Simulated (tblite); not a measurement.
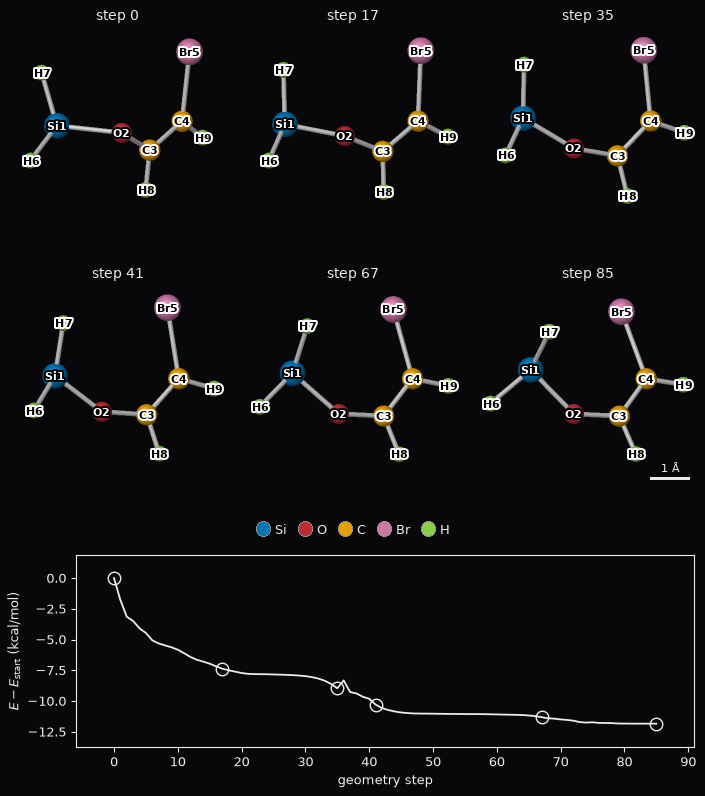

Frames of a relaxation of C₂H₄BrOSi (multiplicity 2), marked on the history of the run. The picture is a ball-and-stick view, seen at a tilt.

All numbers below come from tblite 0.8.0, GFN2-xTB geometry optimisation, gas phase. 

What happens along the run?

Over 85 geometry steps the energy falls by 11.8 kcal/mol. The largest move after the best rigid fit is that of H7, 1.28 Å. By element the largest moves are H 1.28 Å, Br 1.16 Å, O 0.96 Å, Si 0.38 Å, C 0.21 Å. Some distances before and after: Si1–Br5 4.125 → 3.249 Å, Si1–O2 1.737 → 1.649 Å, O2–C3 1.384 → 1.318 Å, C4–H9 1.084 → 1.074 Å. Among the angles between lasting bonds that change: Si1–O2–C3 116.4° → 136.9°, O2–Si1–H6 108.6° → 97.2°, Br5–C4–H9 121.6° → 114.2°. Among other motions, groups turn about O2–C3 by about 110°, Si1–O2 by about 55°. Cost: 1.3 s on 1 thread of AMD EPYC (shared host). From step 0 to 17: O2 moves most (0.54 Å), energy −7.37 kcal/mol. From step 17 to 35: O2 moves most (0.41 Å), energy −1.59 kcal/mol. From step 35 to 41: H7 moves most (0.25 Å), energy −1.33 kcal/mol. From step 41 to 67: H7 moves most (0.40 Å), energy −1.02 kcal/mol. From step 67 to 85: H7 moves most (0.38 Å), energy −0.53 kcal/mol.

```json
{"step": "0", "E − E(0), kcal/mol": "0.00"}
{"step": "1", "E − E(0), kcal/mol": "-1.79"}
{"step": "2", "E − E(0), kcal/mol": "-3.15"}
{"step": "3", "E − E(0), kcal/mol": "-3.49"}
{"step": "4", "E − E(0), kcal/mol": "-4.09"}
{"step": "5", "E − E(0), kcal/mol": "-4.47"}
{"step": "6", "E − E(0), kcal/mol": "-5.06"}
{"step": "7", "E − E(0), kcal/mol": "-5.32"}
{"step": "8", "E − E(0), kcal/mol": "-5.48"}
{"step": "9", "E − E(0), kcal/mol": "-5.63"}
{"step": "10", "E − E(0), kcal/mol": "-5.83"}
{"step": "14", "E − E(0), kcal/mol": "-6.80"}
{"step": "18", "E − E(0), kcal/mol": "-7.50"}
{"step": "22", "E − E(0), kcal/mol": "-7.81"}
{"step": "26", "E − E(0), kcal/mol": "-7.85"}
{"step": "30", "E − E(0), kcal/mol": "-7.98"}
{"step": "34", "E − E(0), kcal/mol": "-8.61"}
{"step": "38", "E − E(0), kcal/mol": "-9.38"}
{"step": "42", "E − E(0), kcal/mol": "-10.58"}
{"step": "46", "E − E(0), kcal/mol": "-10.98"}
{"step": "49", "E − E(0), kcal/mol": "-11.03"}
{"step": "53", "E − E(0), kcal/mol": "-11.05"}
{"step": "57", "E − E(0), kcal/mol": "-11.06"}
{"step": "61", "E − E(0), kcal/mol": "-11.10"}
{"step": "65", "E − E(0), kcal/mol": "-11.17"}
{"step": "69", "E − E(0), kcal/mol": "-11.43"}
{"step": "73", "E − E(0), kcal/mol": "-11.71"}
{"step": "77", "E − E(0), kcal/mol": "-11.79"}
{"step": "81", "E − E(0), kcal/mol": "-11.84"}
{"step": "85", "E − E(0), kcal/mol": "-11.84"}
```
